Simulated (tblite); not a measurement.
C$_{7}$H$_{17}$NSi: geometry relaxation

System: C$_{7}$H$_{17}$NSi.
Method: GFN2-xTB geometry optimisation, gas phase (tblite 0.8.0).

It belongs to a series of runs on one base structure; here: SiH2 inserted into a C-C bond.

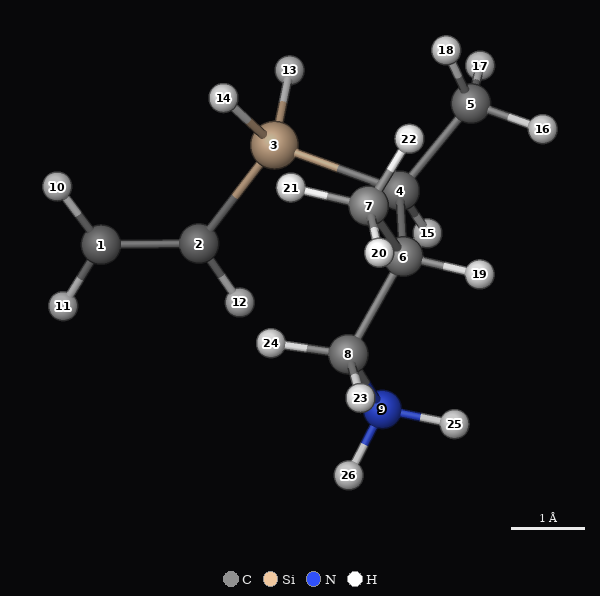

The input geometry (ball-and-stick view, seen at a tilt; atoms are numbered from 1 in the order of the input). Bond lengths as drawn: C–C 1.35 to 1.56 Å, C–H 1.07 to 1.10 Å, C–N 1.46 Å, C–Si 1.84 to 1.93 Å, H–N 1.02 Å and H–Si 1.47 to 1.48 Å.

### Input
```
{"job": {"kind": "relax", "xc": "GFN2-xTB", "basis": "xTB"}, "charge": 0, "multiplicity": 1}
C      3.202000     1.614300     0.584100
C      2.387700     0.747000    -0.047100
Si     1.468300    -0.629500     0.755300
C     -0.136700    -1.102900    -0.204200
C     -0.629400    -2.511600     0.239200
C     -1.328600    -0.089100    -0.191800
C     -1.928400     0.154500     1.198600
C     -1.005300     1.280200    -0.840100
N     -0.505700     1.124100    -2.205100
H      3.362800     1.587800     1.661800
H      3.699800     2.392500     0.020400
H      2.246600     0.808500    -1.109900
H      2.337600    -1.815500     0.831900
H      1.108600    -0.257100     2.143600
H      0.188100    -1.216800    -1.235500
H     -1.523700    -2.797500    -0.321300
H      0.138800    -3.267300     0.042100
H     -0.870900    -2.561200     1.299200
H     -2.124400    -0.539300    -0.787300
H     -2.810600     0.792700     1.132300
H     -1.227900     0.656800     1.878800
H     -2.251400    -0.780500     1.672100
H     -1.920800     1.886400    -0.866300
H     -0.296000     1.835800    -0.249900
H     -1.210200     0.661100    -2.774700
H     -0.391400     2.049500    -2.612900
```

The first line tells a small driver script what to run in tblite; the rest is the geometry in Å.

Command:
```bash
OMP_NUM_THREADS=1 python <driver script> task.json out
```

### The program's output
```
step      E/eV     max force
  0    -768.52278    1.656
  1    -768.57945    1.317
  2    -768.60818    0.314
  3    -768.62666    0.493
  4    -768.64961    0.452
  5    -768.65979    0.251
  6    -768.66803    0.175
  7    -768.67389    0.276
  8    -768.67952    0.214
  9    -768.68364    0.136
 10    -768.68659    0.114
 11    -768.68893    0.152
 12    -768.69134    0.144
 13    -768.69372    0.098
 14    -768.69560    0.094
 15    -768.69692    0.070
 16    -768.69805    0.067
 17    -768.69922    0.063
 18    -768.70029    0.071
 19    -768.70109    0.061
 20    -768.70174    0.060
 21    -768.70252    0.066
 22    -768.70360    0.078
 23    -768.70490    0.084
 24    -768.70603    0.076
 25    -768.70677    0.053
 26    -768.70727    0.043
 27    -768.70766    0.044
 28    -768.70796    0.034
 29    -768.70819    0.029
 30    -768.70840    0.032
 31    -768.70863    0.042
 32    -768.70885    0.036
 33    -768.70903    0.028
 34    -768.70920    0.028
 35    -768.70938    0.032
 36    -768.70956    0.038
 37    -768.70973    0.028
 38    -768.70986    0.023
 39    -768.71000    0.031
 40    -768.71014    0.034
 41    -768.71029    0.026
 42    -768.71042    0.024
 43    -768.71052    0.017
 44    -768.71060    0.019
 45    -768.71069    0.024
 46    -768.71080    0.025
 47    -768.71093    0.025
 48    -768.71106    0.027
 49    -768.71119    0.024
 50    -768.71131    0.031
 51    -768.71145    0.033
 52    -768.71160    0.025
 53    -768.71173    0.024
 54    -768.71184    0.024
 55    -768.71195    0.028
 56    -768.71209    0.025
 57    -768.71224    0.026
 58    -768.71237    0.024
 59    -768.71246    0.019
 60    -768.71253    0.018
 61    -768.71260    0.021
 62    -768.71268    0.019
 63    -768.71274    0.016
 64    -768.71281    0.020
 65    -768.71292    0.020
 66    -768.71305    0.026
 67    -768.71318    0.027
 68    -768.71330    0.024
 69    -768.71341    0.021
 70    -768.71352    0.019
 71    -768.71362    0.021
 72    -768.71371    0.020
 73    -768.71379    0.017
 74    -768.71387    0.019
 75    -768.71396    0.020
 76    -768.71404    0.017
 77    -768.71413    0.021
 78    -768.71427    0.028
 79    -768.71449    0.040
 80    -768.71478    0.044
 81    -768.71505    0.032
 82    -768.71524    0.027
 83    -768.71540    0.029
 84    -768.71558    0.032
 85    -768.71576    0.024
 86    -768.71589    0.020
 87    -768.71598    0.018
 88    -768.71609    0.027
 89    -768.71622    0.032
 90    -768.71635    0.023
 91    -768.71643    0.020
 92    -768.71649    0.021
 93    -768.71654    0.021
 94    -768.71670    0.026
 95    -768.71681    0.022
 96    -768.71694    0.028
 97    -768.71704    0.030
 98    -768.71718    0.030
 99    -768.71733    0.026
100    -768.71749    0.023
101    -768.71764    0.025
102    -768.71783    0.032
103    -768.71808    0.029
104    -768.71834    0.031
105    -768.71858    0.027
106    -768.71875    0.026
107    -768.71882    0.078
108    -768.71901    0.023
109    -768.71911    0.016
110    -768.71923    0.014
111    -768.71927    0.022
112    -768.71933    0.015
113    -768.71939    0.017
114    -768.71944    0.018
115    -768.71951    0.017
116    -768.71960    0.024
117    -768.71971    0.025
118    -768.71981    0.024
119    -768.71990    0.020
120    -768.71999    0.016
121    -768.72007    0.018
122    -768.72013    0.018
123    -768.72018    0.013
124    -768.72022    0.016
125    -768.72026    0.015
126    -768.72029    0.013
127    -768.72033    0.014
128    -768.72038    0.019
129    -768.72046    0.023
130    -768.72053    0.022
131    -768.72061    0.019
132    -768.72068    0.023
133    -768.72078    0.027
134    -768.72092    0.034
135    -768.72110    0.046
136    -768.72127    0.040
137    -768.72144    0.027
138    -768.72162    0.025
139    -768.72180    0.030
140    -768.72196    0.066
141    -768.72209    0.030
142    -768.72222    0.022
143    -768.72231    0.029
144    -768.72241    0.035
145    -768.72250    0.027
146    -768.72259    0.019
147    -768.72267    0.020
148    -768.72275    0.025
149    -768.72285    0.033
150    -768.72300    0.033
151    -768.72321    0.044
152    -768.72345    0.051
153    -768.72366    0.051
154    -768.72395    0.039
155    -768.72437    0.046
156    -768.72482    0.053
157    -768.72557    0.087
158    -768.72656    0.086
159    -768.72741    0.048
160    -768.72771    0.077
161    -768.72788    0.115
162    -768.72870    0.037
163    -768.72904    0.037
164    -768.72974    0.036
165    -768.72987    0.033
166    -768.73009    0.037
167    -768.73036    0.029
168    -768.73051    0.026
169    -768.73069    0.028
170    -768.73082    0.025
171    -768.73094    0.026
172    -768.73105    0.021
173    -768.73116    0.019
174    -768.73126    0.026
175    -768.73137    0.027
176    -768.73150    0.027
177    -768.73161    0.022
178    -768.73169    0.016
179    -768.73174    0.012
180    -768.73177    0.013
181    -768.73181    0.013
182    -768.73185    0.012
183    -768.73189    0.014
184    -768.73191    0.009
```

### Trajectory as extended XYZ (Å, eV, eV/Å), 4 of the 185 frames kept, from step=0 to step=184
```
26
Properties=species:S:1:pos:R:3:forces:R:3 step=0 energy=-768.52278
C     3.2020    1.6143    0.5841   -0.7970  -0.6660  -0.6330
C     2.3877    0.7470   -0.0471    1.0430   1.1540   0.5670
Si    1.4683   -0.6295    0.7553   -0.9450  -0.6140   0.8260
C    -0.1367   -1.1029   -0.2042   -0.3330  -0.1390   0.5590
C    -0.6294   -2.5116    0.2392    0.1740   0.3210  -0.2650
C    -1.3286   -0.0891   -0.1918    0.4250   0.0570   0.2170
C    -1.9284    0.1545    1.1986    0.1200  -0.0460   0.3860
C    -1.0053    1.2802   -0.8401   -0.4620  -0.6020  -0.3370
N    -0.5057    1.1241   -2.2051    0.1670   0.1030  -0.0280
H     3.3628    1.5878    1.6618   -0.0770  -0.0150  -0.4850
H     3.6998    2.3925    0.0204    0.0790  -0.0220   0.2210
H     2.2466    0.8085   -1.1099    0.1460   0.3020  -0.3130
H     2.3376   -1.8155    0.8319   -0.0220  -0.0320  -0.0540
H     1.1086   -0.2571    2.1436    0.0870  -0.0650  -0.1010
H     0.1881   -1.2168   -1.2355   -0.1600   0.1190  -0.3090
H    -1.5237   -2.7975   -0.3213    0.0890   0.0660   0.0400
H     0.1388   -3.2673    0.0421   -0.1240   0.2570   0.0310
H    -0.8709   -2.5612    1.2992    0.0770   0.1360  -0.0550
H    -2.1244   -0.5393   -0.7873   -0.1030  -0.1230  -0.2190
H    -2.8106    0.7927    1.1323    0.0460  -0.0210  -0.1400
H    -1.2279    0.6568    1.8788   -0.0610  -0.2200  -0.3060
H    -2.2514   -0.7805    1.6721    0.1910   0.2150  -0.2030
H    -1.9208    1.8864   -0.8663   -0.3060  -0.0230   0.2810
H    -0.2960    1.8358   -0.2499    0.5650   0.0360   0.1930
H    -1.2102    0.6611   -2.7747    0.0320  -0.1090   0.1030
H    -0.3914    2.0495   -2.6129    0.1490  -0.0680   0.0260
26
Properties=species:S:1:pos:R:3:forces:R:3 step=61 energy=-768.71260
C     3.0780    1.6590    0.5391   -0.0100  -0.0050  -0.0020
C     2.2836    0.7908   -0.0661    0.0040  -0.0030   0.0050
Si    1.3845   -0.6215    0.7976    0.0050  -0.0160  -0.0130
C    -0.1758   -1.1014   -0.1984    0.0060  -0.0080  -0.0020
C    -0.6488   -2.5017    0.1927    0.0010   0.0060  -0.0030
C    -1.3395   -0.0995   -0.1730    0.0060  -0.0050  -0.0020
C    -1.8858    0.1636    1.2265    0.0010   0.0030   0.0060
C    -0.9440    1.2316   -0.8214   -0.0020  -0.0010  -0.0020
N    -0.4457    1.0289   -2.1742    0.0070  -0.0090  -0.0010
H     3.2529    1.6193    1.6022   -0.0060   0.0020   0.0110
H     3.5928    2.4488    0.0120    0.0000   0.0070  -0.0070
H     2.1430    0.8799   -1.1369    0.0090  -0.0020   0.0020
H     2.2692   -1.7999    0.8136    0.0030   0.0050  -0.0060
H     1.1007   -0.2737    2.1978   -0.0080  -0.0030   0.0000
H     0.1382   -1.1520   -1.2475   -0.0110  -0.0020  -0.0010
H    -1.5422   -2.7815   -0.3663    0.0080   0.0010   0.0020
H     0.1264   -3.2340   -0.0217   -0.0080   0.0070   0.0070
H    -0.8792   -2.5661    1.2539    0.0060   0.0110  -0.0100
H    -2.1527   -0.5296   -0.7760   -0.0050   0.0010  -0.0020
H    -2.7621    0.8071    1.1750   -0.0110   0.0070  -0.0030
H    -1.1381    0.6562    1.8418    0.0120   0.0090   0.0070
H    -2.1770   -0.7641    1.7100   -0.0040  -0.0090  -0.0010
H    -1.8154    1.9093   -0.7874   -0.0030   0.0100   0.0060
H    -0.1407    1.6933   -0.2403   -0.0010   0.0010   0.0010
H    -1.1811    0.6455   -2.7603    0.0020  -0.0100   0.0010
H    -0.1623    1.9144   -2.5797   -0.0030   0.0010   0.0070
26
Properties=species:S:1:pos:R:3:forces:R:3 step=123 energy=-768.72018
C     2.8288    1.7691    0.6261   -0.0010  -0.0020  -0.0030
C     2.2917    0.7694   -0.0544   -0.0070  -0.0090   0.0000
Si    1.4292   -0.7226    0.7034    0.0060  -0.0090   0.0070
C    -0.1915   -1.1350   -0.2249    0.0050   0.0040   0.0030
C    -0.7055   -2.5080    0.2084    0.0010   0.0050  -0.0020
C    -1.3067   -0.0811   -0.1576   -0.0010  -0.0020  -0.0040
C    -1.7665    0.2311    1.2629    0.0040  -0.0010   0.0010
C    -0.8849    1.2205   -0.8484    0.0020   0.0000   0.0030
N    -0.4174    0.9694   -2.2037   -0.0080   0.0030   0.0010
H     2.7924    1.8056    1.7031    0.0030  -0.0040   0.0070
H     3.3276    2.5993    0.1477    0.0010   0.0070   0.0060
H     2.3565    0.7928   -1.1356   -0.0030   0.0010  -0.0040
H     2.3211   -1.8858    0.5513    0.0000   0.0030  -0.0070
H     1.2156   -0.5126    2.1429   -0.0030   0.0030   0.0040
H     0.0714   -1.2093   -1.2861    0.0000  -0.0020   0.0030
H    -1.6294   -2.7620   -0.3116    0.0000   0.0060  -0.0020
H     0.0311   -3.2751   -0.0192    0.0000   0.0030   0.0050
H    -0.8978   -2.5416    1.2782   -0.0010   0.0000  -0.0040
H    -2.1684   -0.4830   -0.7101   -0.0090  -0.0010  -0.0090
H    -2.5898    0.9435    1.2450   -0.0020  -0.0010  -0.0020
H    -0.9529    0.6650    1.8380    0.0020   0.0080   0.0100
H    -2.1102   -0.6676    1.7666    0.0070  -0.0060   0.0010
H    -1.7347    1.9258   -0.8131    0.0060   0.0000  -0.0080
H    -0.0566    1.6706   -0.2951    0.0060   0.0020   0.0010
H    -1.1777    0.6112   -2.7735   -0.0050  -0.0070  -0.0010
H    -0.0964    1.8331   -2.6271   -0.0040  -0.0020  -0.0060
26
Properties=species:S:1:pos:R:3:forces:R:3 step=184 energy=-768.73191
C     2.6011    1.7742    0.9894    0.0020  -0.0070  -0.0030
C     2.2856    0.7977    0.1535    0.0020   0.0070   0.0000
Si    1.4786   -0.8305    0.6465    0.0060   0.0020   0.0070
C    -0.1711   -1.1374   -0.2699   -0.0010   0.0010   0.0030
C    -0.7447   -2.4893    0.1542   -0.0030  -0.0020  -0.0010
C    -1.2300   -0.0310   -0.1501    0.0000   0.0020   0.0030
C    -1.4564    0.4385    1.2835    0.0020  -0.0010   0.0030
C    -0.8682    1.1699   -1.0306    0.0000   0.0000  -0.0030
N    -0.7111    0.7637   -2.4196   -0.0020   0.0000  -0.0010
H     2.3892    1.7042    2.0446    0.0050   0.0030  -0.0040
H     3.0832    2.6867    0.6699   -0.0080   0.0020   0.0010
H     2.5277    0.9238   -0.8955    0.0040   0.0020   0.0030
H     2.3990   -1.9146    0.2618   -0.0050  -0.0010   0.0000
H     1.3027   -0.8686    2.1055   -0.0030  -0.0010   0.0000
H     0.0600   -1.2046   -1.3388   -0.0030  -0.0040   0.0020
H    -1.6481   -2.7231   -0.4086   -0.0020  -0.0020  -0.0050
H    -0.0218   -3.2822   -0.0224    0.0010   0.0020  -0.0020
H    -0.9951   -2.4988    1.2127    0.0000   0.0030   0.0000
H    -2.1774   -0.4404   -0.5298    0.0050   0.0020   0.0060
H    -2.3166    1.1043    1.3355    0.0040   0.0010  -0.0020
H    -0.5849    0.9780    1.6476    0.0030  -0.0030  -0.0040
H    -1.6416   -0.4060    1.9413   -0.0060  -0.0050  -0.0020
H    -1.6393    1.9493   -0.8973   -0.0050   0.0030  -0.0030
H     0.0860    1.5871   -0.6989    0.0030  -0.0040   0.0010
H    -1.5935    0.4159   -2.7826    0.0030  -0.0010   0.0020
H    -0.4343    1.5557   -2.9888   -0.0030   0.0010  -0.0020
```

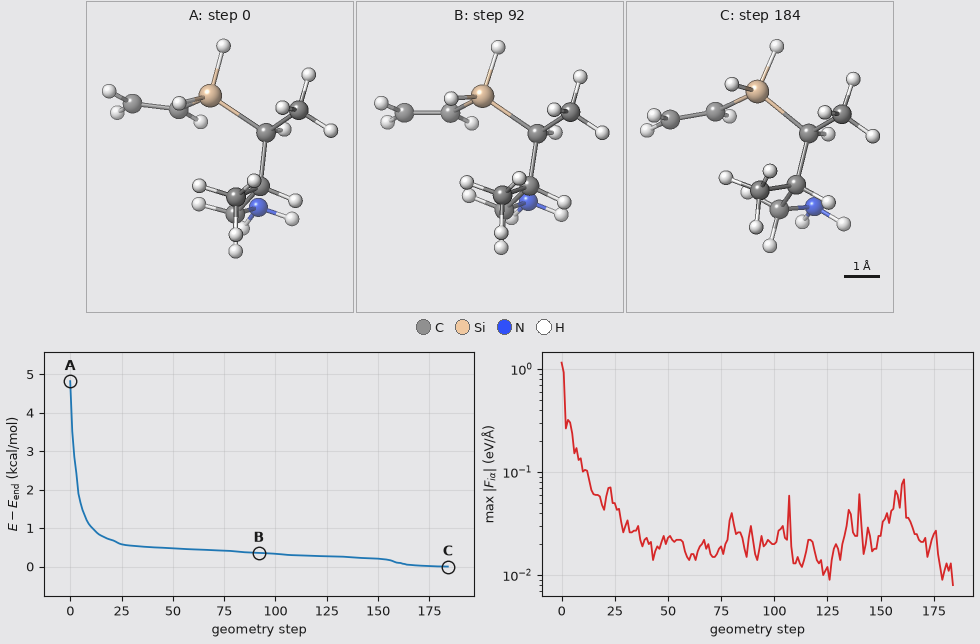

Frames of the relaxation (ball-and-stick view, seen at a tilt) above the curves, on which the letters mark them (steps are counted from 0).

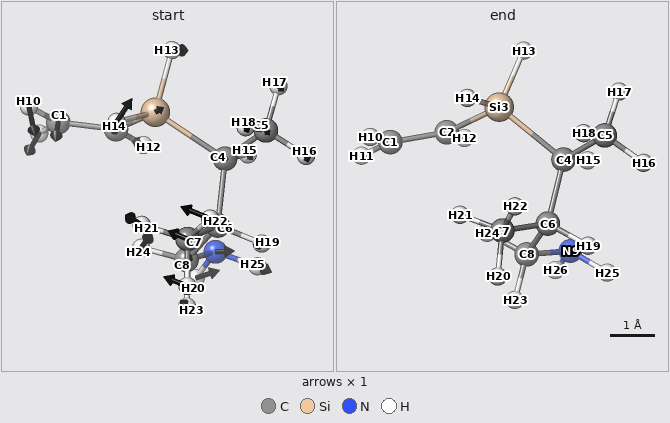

Before (left) and after (right) the relaxation, at one scale (ball-and-stick view, seen at a tilt). The black arrows give the displacements, at true length. The largest move after the best rigid fit is that of H10, 1.03 Å. Largest moves by element: H 1.03 Å, C 0.73 Å, N 0.46 Å, Si 0.24 Å. Among the contacts that change: C2–Si3 1.840 → 1.883 Å, C4–C6 1.565 → 1.536 Å, C4–C5 1.557 → 1.529 Å, C1–C2 1.347 → 1.324 Å. Among the angles that change: N9–C8–H23 108.8° → 112.8°, C4–C6–C8 114.2° → 110.9°, C2–C1–H11 119.8° → 122.9°. Over 184 geometry steps the energy falls by 4.82 kcal/mol. Largest force component: 1.2 eV/Å at the start, 0.008 eV/Å at the end. (Atoms are counted from 1 in the order of the input.)

### Results in brief

- outcome: converged
- total energy: −768.7319 eV
- hardware: 1 CPU thread, shared host
- wall time: 3.1 s
- peak memory: 0.19 GiB

Hardware: one thread of Arm Neoverse N1. The machine was shared with other jobs.
